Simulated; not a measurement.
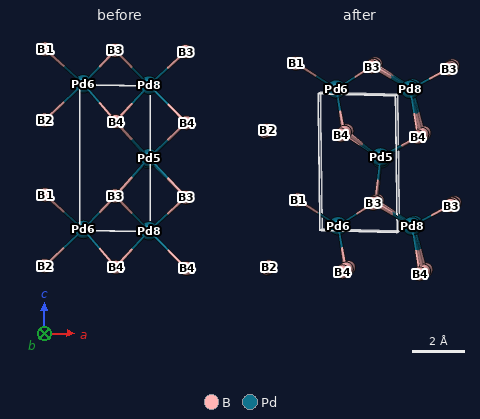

The structure of solid BPd (a generated structure, set up in P1) (coarse preliminary run) before (left) and after (right) a relaxation, at one scale.

Style: ball-and-stick. Shown: the cell of the calculation, along the b axis.

The calculation used DFT PBE, scalar-relativistic, plane waves, PAW. Settings: plane-wave cutoff 420 eV; k-point mesh 8 × 4 × 4; occupations gaussian; smearing width 0.2 eV; no spin polarisation; cell and atoms relaxed; force threshold 0.025 eV/Å; at most 60 steps.

**What changed between the two?**

The run was cut off at its time limit before the relaxation converged, so the last structure is only a point on the way. Over 10 accepted moves (11 points after the start) the energy falls by 247 meV per atom. The largest force component goes from 0.36 to 0.43 eV/Å. The pressure goes from −6.08 to 0.45 GPa. The line search rejected the trial step at point 8 of the run. The atom that moves furthest relative to the cell is a B atom (0.71 Å roughly along [−3 0 −1]). By element the largest moves are B 0.71 Å, Pd 0.68 Å. Cell: a 2.765 → 3.031 Å (+9.6 %), b 5.604 → 5.581 Å (−0.4 %), c 5.710 → 5.359 Å (−6.1 %), α 89.5° → 88.4°, β 91.0° → 92.3°, γ 90.0° → 88.3°. Volume +2.3 %. Among the contacts that change: B–Pd 2.361 → 3.586 Å, B–Pd 2.549 → 3.722 Å, B–Pd 2.518 → 3.681 Å, B–Pd 2.490 → 3.589 Å. Bonds break: B–Pd (2.36 → 3.59 Å), B–Pd (2.42 → 3.29 Å), B–Pd (2.49 → 3.50 Å), B–Pd (2.49 → 3.59 Å). Among the angles between lasting bonds that change: B–Pd–B 176.2° → 136.9°, B–Pd–B 177.5° → 139.1°, B–Pd–B 175.0° → 137.2°. The space group stays P1 (No. 1).

Run time: the PBE cell relaxation behind this (8 atoms in its input) was stopped at its time limit after 5.4 min of wall time on one thread of Arm Neoverse V2, with a peak memory of 0.46 GiB. Launch command: `dft run input.yaml --threads 1 --pin off --max-ram 2048MiB --backend cpu --events-out ev --progress --plain --runs-dir out`. The host was shared with other jobs. The program was a development build.
